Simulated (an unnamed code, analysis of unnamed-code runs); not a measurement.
# Preparing Li2O (Fm-3m) as a host crystal

Aim: the runs on the perfect crystal Li2O (Fm-3m) that a defect calculation needs first.

Main program and level: unnamed code; plane-wave PAW DFT, LDA; relaxation of the defect-free supercell from its symmetric sites, in the first sound run; inputs show where later runs differ.

### Step 1. The structure

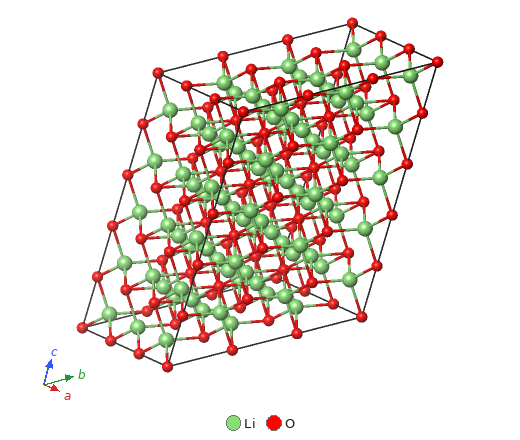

The cell as given, slightly off an axis (lithium green, oxygen red). Some periodic images of atoms are drawn too.

The cell holds 135 atoms: 90 Li and 45 O. Cell: a = 9.533 Å, b = 9.533 Å, c = 15.888 Å, α = 60.0°, β = 60.0°, γ = 60.0°.

### Step 2. Defect free supercell relaxed from its symmetric sites

This cell, the one that will hold the defects, is built from the relaxed host. Its coarser k-points can move the atoms a little, so it is relaxed from the symmetric sites, as the reference for the test of stability.

pristine.symmetric/input.yaml

```yaml
crystal:
  lattice:
    - [0.0, 6.7408618159, 6.7408618159]
    - [6.7408618159, 0.0, 6.7408618159]
    - [11.2347696932, 11.2347696932, 0.0]
  atoms:
    - { symbol: Li, position: [0.25, 0.25, 0.15] }
    - { symbol: Li, position: [0.0833333333, 0.0833333333, 0.05] }
    - { symbol: O, position: [0.0, 0.0, 0.0] }
    - { symbol: Li, position: [0.25, 0.25, 0.35] }
    - { symbol: Li, position: [0.0833333333, 0.0833333333, 0.25] }
    - { symbol: O, position: [0.0, 0.0, 0.2] }
    - { symbol: Li, position: [0.25, 0.25, 0.55] }
    - { symbol: Li, position: [0.0833333333, 0.0833333333, 0.45] }
    - { symbol: O, position: [0.0, 0.0, 0.4] }
    - { symbol: Li, position: [0.25, 0.25, 0.75] }
    - { symbol: Li, position: [0.0833333333, 0.0833333333, 0.65] }
    - { symbol: O, position: [0.0, 0.0, 0.6] }
    - { symbol: Li, position: [0.25, 0.25, 0.95] }
    - { symbol: Li, position: [0.0833333333, 0.0833333333, 0.85] }
    - { symbol: O, position: [0.0, 0.0, 0.8] }
    - { symbol: Li, position: [0.25, 0.5833333333, 0.15] }
    - { symbol: Li, position: [0.0833333333, 0.4166666667, 0.05] }
    - { symbol: O, position: [0.0, 0.3333333333, 0.0] }
    - { symbol: Li, position: [0.25, 0.5833333333, 0.35] }
    - { symbol: Li, position: [0.0833333333, 0.4166666667, 0.25] }
    - { symbol: O, position: [0.0, 0.3333333333, 0.2] }
    - { symbol: Li, position: [0.25, 0.5833333333, 0.55] }
    - { symbol: Li, position: [0.0833333333, 0.4166666667, 0.45] }
    - { symbol: O, position: [0.0, 0.3333333333, 0.4] }
    - { symbol: Li, position: [0.25, 0.5833333333, 0.75] }
    - { symbol: Li, position: [0.0833333333, 0.4166666667, 0.65] }
    - { symbol: O, position: [0.0, 0.3333333333, 0.6] }
    - { symbol: Li, position: [0.25, 0.5833333333, 0.95] }
    - { symbol: Li, position: [0.0833333333, 0.4166666667, 0.85] }
    - { symbol: O, position: [0.0, 0.3333333333, 0.8] }
[... 99 atom lines left out ...]
    - { symbol: Li, position: [0.9166666667, 0.9166666667, 0.75] }
    - { symbol: Li, position: [0.75, 0.75, 0.65] }
    - { symbol: O, position: [0.6666666667, 0.6666666667, 0.6] }
    - { symbol: Li, position: [0.9166666667, 0.9166666667, 0.95] }
    - { symbol: Li, position: [0.75, 0.75, 0.85] }
    - { symbol: O, position: [0.6666666667, 0.6666666667, 0.8] }
basis:
  ecutwfc: 420
  xc_grid: 2
hamiltonian:
  xc: lda
kpoints:
  mp_grid: { grid: [1, 1, 1] }
scf:
  occupations: { method: fermi_dirac, width: 0.01 }
  max_iter: 80
output:
  forces: true
relax:
  f_tol: 0.01
  max_steps: 60
  escape_saddle: false
checkpoint:
  write: "../pristine.symmetric.run"
  compress: false
  write_wavefunctions: false
  write_every: 100000
```

Run with:

```bash
dft run input.yaml --threads 4 --pin off --max-ram 7536MiB --backend cpu --events-out ev --progress --plain --runs-dir out
```

Numbers of over 12 decimals in the logs are rounded to 6 here.

Log:

```text
[... repeated set-up lines and file paths are left out, and long positions are rounded to six places ...]
Engine: dft, x86_64-unknown-linux-gnu
Pseudopotentials: kind: paw
Pseudopotential: Li, paw, valence charge 3, recommended cutoff 420 eV (normal), Li.paw
Pseudopotential: O, paw, valence charge 6, recommended cutoff 420 eV (normal), O.paw
Functional definition: SPW92
  exchange = slater_x
  correlation = pw_c
Crystal: 135 atoms, lattice volume = 1020.998 Å³
Basis set: ecut = 420 eV, 19973 PW (Γ), exchange–correlation on 128×128×216 points (8 copies of the dense FFT grid, shifted against one another)
Bands: 405, of which v1, the nominal top of the filled ones, is band 270 counted from 1 (269 counted from 0)
Symmetry: 180 space group operations
Space group: Fm-3m (ITA 225), of the structure as read, at distance tolerance 1.0e-4 Å
k-points: 1
Non-local potential: Li, projectors of the file, l = 0: 3, l = 1: 2, l = 2: 1
Non-local potential: O, projectors of the file, l = 0: 2, l = 1: 2, l = 2: 1
PAW form: soft (Blöchl's): semilocal exchange-correlation on the pseudo side does not see the compensation charge
PAW frozen core: O, regenerated for the run's functional, and the local potential with it (the file was generated under x = pbe(κ = 0.804, μ = 0.219515), c = pbe(β = 0.066725))
PAW one-centre angular grid: Li, 110 points (default); XC on 64 Gauss nodes
PAW one-centre angular grid: O, 110 points (default); XC on 64 Gauss nodes
Initial density: superposition of atomic densities (neutral atoms: chi_scale 0, normalization atom), corrected by the library's trained network
Initial wavefunctions: pseudopotential atomic-orbital guess
Functional: x = slater, c = lda
SCF iter   1: F=—  HF=-43286.921204 eV  |F-HF|=—  |Δ(HF+E_count)|=         —  Δρ=1.62e-2  dr2=2.24e0  ethr=1.77e-3  ⟨swp⟩=6.0  Hψ=1762  notcnv=0  defer=50
preconditioner: auto → Resta (q_TF=auto, 2.454 Å⁻¹)  ε∞=3.0  [insulator: Δε(μ)=5.485 eV  Ē_g=15.429 eV  σ=0.010 eV  W_gap=1.00  n_scr=262 (ndim 8)  ℏωp=22.0 eV  f_vac=0.000  D(μ)=0.00/eV (n_scr^D=0)  ε∞_Penn≈3.0]
SCF iter   2: F=—  HF=-43286.005489 eV  |F-HF|=—  |Δ(HF+E_count)|=   9.16e-1  Δρ=5.60e-3  dr2=2.76e-1  ethr=4.14e-4  ⟨swp⟩=2.0  Hψ=539  notcnv=0  defer=126
SCF iter   3: F=—  HF=-43285.859808 eV  |F-HF|=—  |Δ(HF+E_count)|=   1.46e-1  Δρ=1.07e-3  dr2=7.52e-3  ethr=5.11e-5  ⟨swp⟩=3.0  Hψ=559  notcnv=0  defer=126
SCF iter   4: F=—  HF=-43285.857873 eV  |F-HF|=—  |Δ(HF+E_count)|=   1.93e-3  Δρ=1.73e-4  dr2=2.59e-4  ethr=1.39e-6  ⟨swp⟩=2.0  Hψ=355  notcnv=0  defer=126
SCF iter   5: F=—  HF=-43285.857554 eV  |F-HF|=—  |Δ(HF+E_count)|=   3.19e-4  Δρ=2.13e-5  dr2=2.50e-6  ethr=4.79e-8  ⟨swp⟩=2.0  Hψ=385  notcnv=0  defer=126
SCF iter   6: F=-43285.857555 eV  HF=-43285.857555 eV  |F-HF|=5.89e-8  |Δ(HF+E_count)|=   7.61e-7  Δρ=4.31e-6  dr2=1.11e-7  ethr=4.62e-10  ⟨swp⟩=4.0  Hψ=974  notcnv=0
SCF 1 converged in 6 iterations: F = -43285.857555 eV  dr2 = 1.11e-7
  greatest PAW one-centre occupation: 1.001 electrons in one spin orbital (limit 2), on the Li atom at site 133 (counted from 0), in its partial waves of l = 0
relax step   1: F+E_penalty+E_count = -43285.85755473 eV  Δ(F+E_penalty+E_count) = +0.000e0 eV  max|allowed force component| = 1.033e-2 eV/Å  Δτ_max = 0.0000 Å  (6 SCF iters, dr2 threshold 2.50e-6 eV, accepted)
Initial density: handed on by an earlier stage of this run
Initial wavefunctions: those handed on with the density
iter 1 solved again at ethr=6.14e-9 eV; its pass at ethr=3.10e-3 eV (dr2=3.32e-5 eV) is discarded
SCF iter   1: F=—  HF=-43285.858388 eV  |F-HF|=—  |Δ(HF+E_count)|=         —  Δρ=7.22e-5  dr2=3.55e-5  ethr=6.14e-9  ⟨swp⟩=2.0  Hψ=1176  notcnv=0  defer=126
SCF iter   2: F=—  HF=-43285.858381 eV  |F-HF|=—  |Δ(HF+E_count)|=   7.88e-6  Δρ=3.91e-5  dr2=1.21e-5  ethr=6.14e-9  ⟨swp⟩=1.0  Hψ=279  notcnv=0  defer=126
iter 3 did not close the SCF: its close was put off for the readings that it lacked (scf_convergence_deferred on its scf_iter line)
SCF iter   3: F=-43285.858376 eV  HF=-43285.858376 eV  |F-HF|=1.34e-8  |Δ(HF+E_count)|=   4.12e-6  Δρ=3.54e-6  dr2=5.19e-8  ethr=2.23e-9  ⟨swp⟩=3.0  Hψ=550  notcnv=0  defer=126
iter 4 did not close the SCF: its close was put off for the readings that it lacked (scf_convergence_deferred on its scf_iter line)
SCF iter   4: F=-43285.858376 eV  HF=-43285.858376 eV  |F-HF|=1.06e-9  |Δ(HF+E_count)|=   1.48e-8  Δρ=5.98e-7  dr2=3.20e-9  ethr=9.61e-12  ⟨swp⟩=1.0  Hψ=279  notcnv=0  defer=126
iter 5 did not close the SCF: its close was put off for the readings that it lacked (scf_convergence_deferred on its scf_iter line)
SCF iter   5: F=-43285.858376 eV  HF=-43285.858376 eV  |F-HF|=1.46e-11  |Δ(HF+E_count)|=  2.62e-10  Δρ=1.05e-7  dr2=9.29e-11  ethr=1.00e-12  ⟨swp⟩=3.0  Hψ=518  notcnv=0  defer=126
SCF iter   6: F=-43285.858376 eV  HF=-43285.858376 eV  |F-HF|=1.46e-11  |Δ(HF+E_count)|=  1.46e-11  Δρ=1.93e-8  dr2=1.83e-12  ethr=1.00e-12  ⟨swp⟩=1.0  Hψ=688  notcnv=0
SCF 2 converged in 6 iterations: F = -43285.858376 eV  dr2 = 1.83e-12
relax step   2: F+E_penalty+E_count = -43285.85837640 eV  Δ(F+E_penalty+E_count) = -8.217e-4 eV  max|allowed force component| = 7.593e-3 eV/Å  Δτ_max = 0.0006 Å  (6 SCF iters, accepted)
SCF converged after 6 iterations
Free energy (F): -43285.858376 eV
Harris-Foulkes:  -43285.858376 eV  (|F-HF|=1.46e-11)
Internal energy: -43285.858376 eV  (E = F + TS)
E sigma→0 (E₀):  -43285.858376 eV
Fermi energy:    6.004577 eV
--- Per-component energies (eV) ---
  E_band       = -7476.633472
  E_kinetic    = 10044.063927
  E_local      = -24620.129704  (includes V_loc(G=0)·N_el)
  E_nonlocal   = -695.919774
  E_hartree    = 8047.066268
  E_xc         = -4333.538363
  E_vxc        = -5593.144118  (∫ρ·V_xc dr)
  E_paw        = -8305.265974  (= ΣΔE_a)
  E_vpaw       = -2705.751233  (= ΣTr[D̂ρ^β])
  E_aug_tail   = 0.114999  (compensation charges beyond the density's cutoff)
  E_ewald      = -23426.611220
  E_core_change = 4.361467  (= ΣΔE_core)
  E_smearing   = -0.000000  (= −TS)
  E_closure    = 0.000000  (closes the sum)
  Σ components = -43285.858376   (vs F -43285.858376, Δ=0.00e0)
--- Forces (eV/Å), atoms counted from 1 ---
  atom   1  Li     0.00759308     0.00759308    -0.00757217
  atom   2  Li    -0.00759308    -0.00759308     0.00757217
  atom   3  O      0.00000000     0.00000000    -0.00000000
  atom   4  Li     0.00759308     0.00759308    -0.00757217
  atom   5  Li    -0.00759308    -0.00759308     0.00757217
  atom   6  O     -0.00000000     0.00000000    -0.00000000
  atom   7  Li     0.00759308     0.00759308    -0.00757217
  atom   8  Li    -0.00759308    -0.00759308     0.00757217
[...]
atom  32  Li    -0.00759308    -0.00759308     0.00757217
  atom  33  O      0.00000000    -0.00000000     0.00000000
  atom  34  Li     0.00759308     0.00759308    -0.00757217
  atom  35  Li    -0.00759308    -0.00759308     0.00757217
  atom  36  O     -0.00000000    -0.00000000     0.00000000
  atom  37  Li     0.00759308     0.00759308    -0.00757217
  atom  38  Li    -0.00759308    -0.00759308     0.00757217
  atom  39  O      0.00000000    -0.00000000     0.00000000
  atom  40  Li     0.00759308     0.00759308    -0.00757217
[...]
atom 124  Li     0.00759308     0.00759308    -0.00757217
  atom 125  Li    -0.00759308    -0.00759308     0.00757217
  atom 126  O     -0.00000000     0.00000000    -0.00000000
  atom 127  Li     0.00759308     0.00759308    -0.00757217
  atom 128  Li    -0.00759308    -0.00759308     0.00757217
  atom 129  O     -0.00000000     0.00000000     0.00000000
  atom 130  Li     0.00759308     0.00759308    -0.00757217
  atom 131  Li    -0.00759308    -0.00759308     0.00757217
  atom 132  O     -0.00000000    -0.00000000    -0.00000000
  atom 133  Li     0.00759308     0.00759308    -0.00757217
  atom 134  Li    -0.00759308    -0.00759308     0.00757217
  atom 135  O     -0.00000000     0.00000000     0.00000000
  max |Σ_I F_I| component: 1.72e-16 eV/Å
--- Relaxed structure (2 steps of the walk, 2 accepted, 0 SCFs on fresh bases) ---
  F+E_penalty+E_count = -43285.85837640 eV   max|allowed force component| = 7.593e-3 eV/Å
  atoms:
    - { symbol: Li, position: [0.249975, 0.249975, 0.150045] }
    - { symbol: Li, position: [0.083359, 0.083359, 0.049955] }
    - { symbol: O, position: [0, 0, 0] }
    - { symbol: Li, position: [0.249975, 0.249975, 0.350045] }
    - { symbol: Li, position: [0.083359, 0.083359, 0.249955] }
    - { symbol: O, position: [0, 0, 0.2] }
    - { symbol: Li, position: [0.249975, 0.249975, 0.550045] }
    - { symbol: Li, position: [0.083359, 0.083359, 0.449955] }
    - { symbol: O, position: [0, 0, 0.4] }
    - { symbol: Li, position: [0.249975, 0.249975, 0.750045] }
    - { symbol: Li, position: [0.083359, 0.083359, 0.649955] }
    - { symbol: O, position: [0, 0, 0.6] }
    - { symbol: Li, position: [0.249975, 0.249975, 0.950045] }
    - { symbol: Li, position: [0.083359, 0.083359, 0.849955] }
    - { symbol: O, position: [0, 0, 0.8] }
    - { symbol: Li, position: [0.249975, 0.583308, 0.150045] }
    - { symbol: Li, position: [0.083359, 0.416692, 0.049955] }
    - { symbol: O, position: [0.0, 0.333333, 0.0] }
    - { symbol: Li, position: [0.249975, 0.583308, 0.350045] }
    - { symbol: Li, position: [0.083359, 0.416692, 0.249955] }
    - { symbol: O, position: [2.7755575615628914e-17, 0.333333, 0.200000] }
    - { symbol: Li, position: [0.249975, 0.583308, 0.550045] }
    - { symbol: Li, position: [0.083359, 0.416692, 0.449955] }
    - { symbol: O, position: [2.7755575615628914e-17, 0.333333, 0.4] }
    - { symbol: Li, position: [0.249975, 0.583308, 0.750045] }
    - { symbol: Li, position: [0.083359, 0.416692, 0.649955] }
    - { symbol: O, position: [2.7755575615628914e-17, 0.333333, 0.6] }
    - { symbol: Li, position: [0.249975, 0.583308, 0.950045] }
    - { symbol: Li, position: [0.083359, 0.416692, 0.849955] }
    - { symbol: O, position: [-8.326672684688674e-17, 0.333333, 0.800000] }
    - { symbol: Li, position: [0.249975, 0.916641, 0.150045] }
    - { symbol: Li, position: [0.083359, 0.750025, 0.049955] }
    - { symbol: O, position: [0.0, 0.666667, 0.0] }
    - { symbol: Li, position: [0.249975, 0.916641, 0.350045] }
    - { symbol: Li, position: [0.083359, 0.750025, 0.249955] }
    - { symbol: O, position: [0.0, 0.666667, 0.2] }
    - { symbol: Li, position: [0.249975, 0.916641, 0.550045] }
    - { symbol: Li, position: [0.083359, 0.750025, 0.449955] }
    - { symbol: O, position: [5.551115123125783e-17, 0.666667, 0.400000] }
    - { symbol: Li, position: [0.249975, 0.916641, 0.750045] }
    - { symbol: Li, position: [0.083359, 0.750025, 0.649955] }
    - { symbol: O, position: [-5.551115123125783e-17, 0.666667, 0.600000] }
    - { symbol: Li, position: [0.249975, 0.916641, 0.950045] }
    - { symbol: Li, position: [0.083359, 0.750025, 0.849955] }
    - { symbol: O, position: [5.551115123125783e-17, 0.666667, 0.8] }
    - { symbol: Li, position: [0.583308, 0.249975, 0.150045] }
    - { symbol: Li, position: [0.416692, 0.083359, 0.049955] }
    - { symbol: O, position: [0.333333, 0.0, 0.0] }
    - { symbol: Li, position: [0.583308, 0.249975, 0.350045] }
    - { symbol: Li, position: [0.416692, 0.083359, 0.249955] }
    - { symbol: O, position: [0.333333, 2.7755575615628914e-17, 0.200000] }
    - { symbol: Li, position: [0.583308, 0.249975, 0.550045] }
    - { symbol: Li, position: [0.416692, 0.083359, 0.449955] }
    - { symbol: O, position: [0.333333, 2.7755575615628914e-17, 0.4] }
    - { symbol: Li, position: [0.583308, 0.249975, 0.750045] }
    - { symbol: Li, position: [0.416692, 0.083359, 0.649955] }
    - { symbol: O, position: [0.333333, 2.7755575615628914e-17, 0.6] }
    - { symbol: Li, position: [0.583308, 0.249975, 0.950045] }
    - { symbol: Li, position: [0.416692, 0.083359, 0.849955] }
    - { symbol: O, position: [0.333333, -8.326672684688674e-17, 0.800000] }
[...]
- { symbol: O, position: [0.333333, 0.333333, 0.0] }
[...]
- { symbol: O, position: [0.333333, 0.333333, 0.200000] }
[...]
- { symbol: O, position: [0.333333, 0.333333, 0.400000] }
[...]
- { symbol: O, position: [0.333333, 0.333333, 0.600000] }
[...]
- { symbol: O, position: [0.333333, 0.333333, 0.800000] }
[...]
- { symbol: O, position: [0.333333, 0.666667, 0.0] }
[...]
- { symbol: O, position: [0.333333, 0.666667, 0.200000] }
[...]
- { symbol: O, position: [0.333333, 0.666667, 0.4] }
[...]
- { symbol: O, position: [0.333333, 0.666667, 0.6] }
[...]
- { symbol: O, position: [0.333333, 0.666667, 0.800000] }
[...]
- { symbol: O, position: [0.666667, 0.0, 0.0] }
[...]
- { symbol: O, position: [0.666667, 0.0, 0.2] }
[...]
- { symbol: O, position: [0.666667, 5.551115123125783e-17, 0.400000] }
[...]
- { symbol: O, position: [0.666667, -5.551115123125783e-17, 0.600000] }
[...]
- { symbol: O, position: [0.666667, 5.551115123125783e-17, 0.8] }
[...]
- { symbol: O, position: [0.666667, 0.333333, 0.0] }
[...]
- { symbol: O, position: [0.666667, 0.333333, 0.200000] }
[...]
- { symbol: O, position: [0.666667, 0.333333, 0.4] }
[...]
- { symbol: O, position: [0.666667, 0.333333, 0.6] }
    - { symbol: Li, position: [0.916641, 0.583308, 0.950045] }
    - { symbol: Li, position: [0.750025, 0.416692, 0.849955] }
    - { symbol: O, position: [0.666667, 0.333333, 0.800000] }
    - { symbol: Li, position: [0.916641, 0.916641, 0.150045] }
    - { symbol: Li, position: [0.750025, 0.750025, 0.049955] }
    - { symbol: O, position: [0.666667, 0.666667, 0.0] }
    - { symbol: Li, position: [0.916641, 0.916641, 0.350045] }
    - { symbol: Li, position: [0.750025, 0.750025, 0.249955] }
    - { symbol: O, position: [0.666667, 0.666667, 0.200000] }
    - { symbol: Li, position: [0.916641, 0.916641, 0.550045] }
    - { symbol: Li, position: [0.750025, 0.750025, 0.449955] }
    - { symbol: O, position: [0.666667, 0.666667, 0.400000] }
    - { symbol: Li, position: [0.916641, 0.916641, 0.750045] }
    - { symbol: Li, position: [0.750025, 0.750025, 0.649955] }
    - { symbol: O, position: [0.666667, 0.666667, 0.6] }
    - { symbol: Li, position: [0.916641, 0.916641, 0.950045] }
    - { symbol: Li, position: [0.750025, 0.750025, 0.849955] }
    - { symbol: O, position: [0.666667, 0.666667, 0.800000] }
```

It took 7.1 s on 4 threads of Intel Xeon 6975P-C (Granite Rapids), shared host; peak memory 1.4 GiB.

No atom moved by 0.005 Å in the relaxation.

[end of part 1 of 2]

[Logs are printed without paths, hosts, clocks, repeated set-up lines and the standing remarks that a program may print on its own settings, such as how far it seeks lower states.]

[Hosts, paths, dates, database ids (printed as entryN), source tags and the programs' standing remarks are cut or masked in the printed files.]

[Runs of the host that timed out are not shown.]

[For some hosts the program warned that the k-mesh of the response run may be too coarse for force constants and the static dielectric constant; such warnings are not always shown.]
